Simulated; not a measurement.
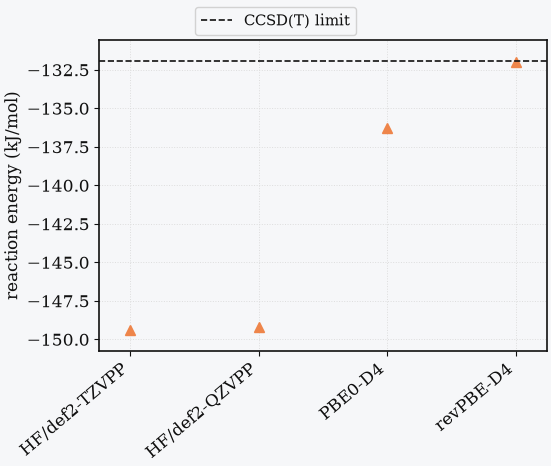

Electronic reaction energy of C₃H₈BCl (CC(C)BCl) + NH₃ (N) → BNH₃Cl (NBCl) + C₃H₈ (CCC) (SMILES in brackets) at several levels (functionals in def2-TZVPP unless a basis is named), isolated molecules at PBE0-D4 triple-zeta geometries, minima by their frequencies, no zero-point or thermal terms. The line is frozen-core CCSD(T) at the basis limit (MP2 extrapolated from triple and quadruple zeta, plus CCSD(T) less MP2 in a smaller set).

> What range do the values span, the line included?

From −149.4 kJ/mol (HF/def2-TZVPP) to −132.0 kJ/mol (CCSD(T) limit).

> Give the values.

```csv
level,kJ/mol,less CCSD(T) limit
HF/def2-TZVPP,−149.4,−17.4
HF/def2-QZVPP,−149.2,−17.2
PBE0-D4,−136.3,−4.3
revPBE-D4,−132.0,0.0
CCSD(T) limit,−132.0,0.0
```

Caveats: one conformer of each flexible molecule.
